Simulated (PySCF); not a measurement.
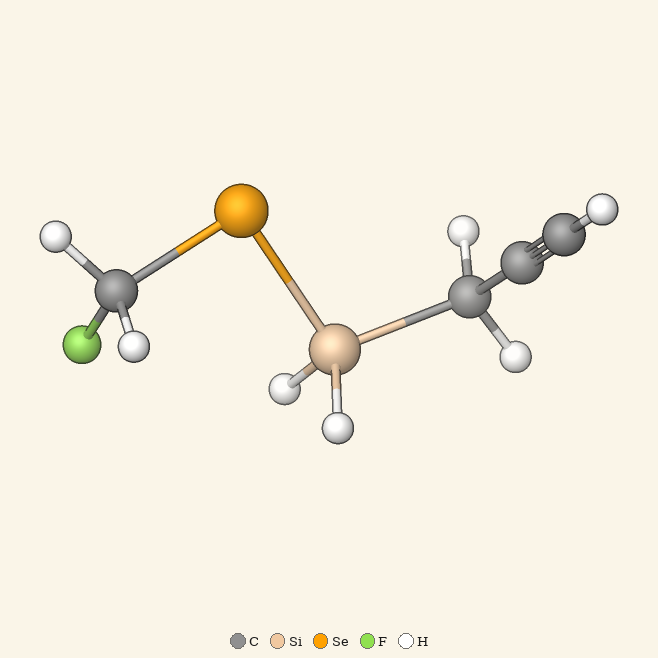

The computed structure is the end point of a GFN2-xTB optimisation. No frequency run is at hand to confirm it as a minimum. Level of theory: PBE0/def2-SVPD, gas phase (PySCF 2.14.0). Excitations: vertical, linear response.

Question: Estimate the mean static polarisability.

Answer: 102.5 bohr³.

Question: Estimate the HOMO–LUMO gap.

Answer: 6.34 eV.

Question: Estimate the dipole moment.

Answer: 0.81 D.

Question: Give the lowest vertical singlet excitation at this level.

Answer: 4.89 eV.

The geometry is semi-empirical. Around Se, Si such bond lengths and angles can be off by a tenth of an ångström or more and by several degrees, and values that hang on the shape move with them.

The TDDFT PBE0/def2-SVPD run behind this (14 atoms in its input) needed 94 s on one thread of Arm Neoverse N1, with a peak memory of 0.87 GiB. The host was shared with other jobs.
